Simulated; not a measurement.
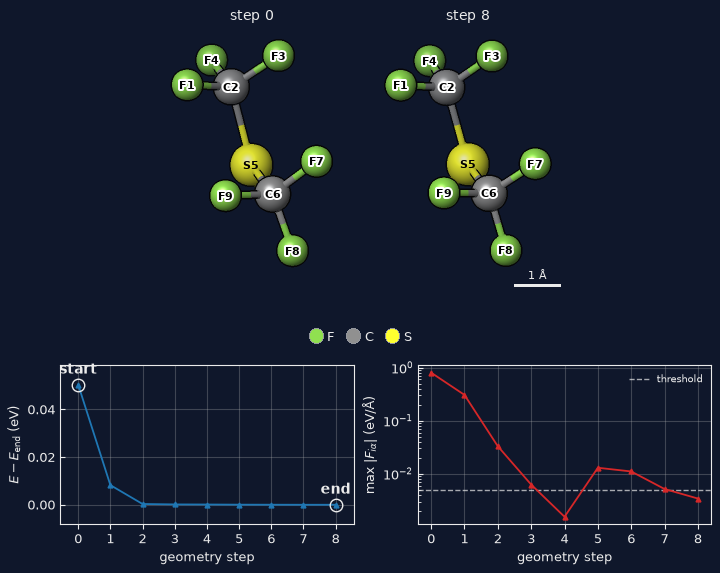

First and last geometry of a relaxation of C2SF6, with the history of the run. A ball-and-stick model, seen from a free direction.

The start comes from PBE-D4/def2-SVP.

Theory: RKS PBE0-D4/def2-TZVP.

The input:
```yaml
crystal:
  periodic: [false, false, false]
  atoms:
    - {symbol: F, position_ang: [1.521448, -0.734572, 0.868397]}
    - {symbol: C, position_ang: [1.214156, -0.583923, -0.428682]}
    - {symbol: F, position_ang: [0.558761, -1.684395, -0.824556]}
    - {symbol: F, position_ang: [2.348491, -0.475584, -1.138980]}
    - {symbol: S, position_ang: [0.264593, 0.963622, -0.753673]}
    - {symbol: C, position_ang: [-1.173133, 0.656450, 0.361228]}
    - {symbol: F, position_ang: [-1.804422, -0.492577, 0.078595]}
    - {symbol: F, position_ang: [-2.018622, 1.680275, 0.165247]}
    - {symbol: F, position_ang: [-0.822872, 0.624404, 1.655124]}
basis:
  gaussian: {orbitals: def2-TZVP}
hamiltonian: {xc: pbe0, dispersion: d4}
relax: {f_tol: 0.005, max_steps: 150}
```

Run as
```bash
dft run in.yaml --threads 2 --pin off --events-out ev --progress --plain --max-ram 32768MiB --backend cuda --devices 0, --max-vram 18GiB
```

What do the curves and the structures tell?

It converged. Over 8 geometry steps the energy falls by 0.050 eV. Largest force component: 0.81 eV/Å at the start, 0.0034 eV/Å at the end. The forces were under the threshold at step 4 (counted from 0), but the run went on from there. The largest move after the best rigid fit is that of F7, 0.086 Å. By element the largest moves are F 0.086 Å, S 0.032 Å, C 0.021 Å. Some distances before and after: S5–C6 1.845 → 1.819 Å, C2–S5 1.845 → 1.819 Å, C2–F3 1.341 → 1.326 Å.

Run time: the PBE0-D4/def2-TZVP relaxation behind this (9 atoms in its input) took 17 s of wall time on one NVIDIA H100 GPU, with 2 threads of AMD EPYC 7R13. The host and GPU were shared with other jobs. The program was a development build.
